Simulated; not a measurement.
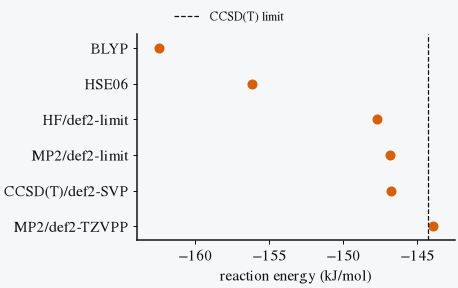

Electronic reaction energy of C₃H₈Ge (C[CH](C)[GeH]) [singlet] + CH₄S (CS) → CH₄GeS (C[S][GeH]) [singlet] + C₃H₈ (CCC) (SMILES in brackets) at several levels (functionals in def2-TZVPP unless a basis is named), isolated molecules at PBE0-D4 triple-zeta geometries, minima by their frequencies, no zero-point or thermal terms. The line is frozen-core CCSD(T) at the basis limit (MP2 extrapolated from triple and quadruple zeta, plus CCSD(T) less MP2 in a smaller set). The distance of CCSD(T)/def2-SVP and MP2/def2-TZVPP to the limit includes basis error.

Which level comes closest to the line (CCSD(T) limit), and which misses most?

Answer. Closest MP2/def2-TZVPP (−143.9 kJ/mol), against −144.3 kJ/mol; farthest BLYP (−162.4 kJ/mol).

Give the values.

Answer.
```
           level  kJ/mol  less CCSD(T) limit
            BLYP  −162.4               −18.1
           HSE06  −156.2               −11.9
   HF/def2-limit  −147.7                −3.4
  MP2/def2-limit  −146.9                −2.6
CCSD(T)/def2-SVP  −146.8                −2.5
  MP2/def2-TZVPP  −143.9                 0.4
   CCSD(T) limit  −144.3                 0.0
```

Caveats: no scalar relativity up to krypton; outer-core shells are correlated without core-valence functions, which makes the correlated values less sure.
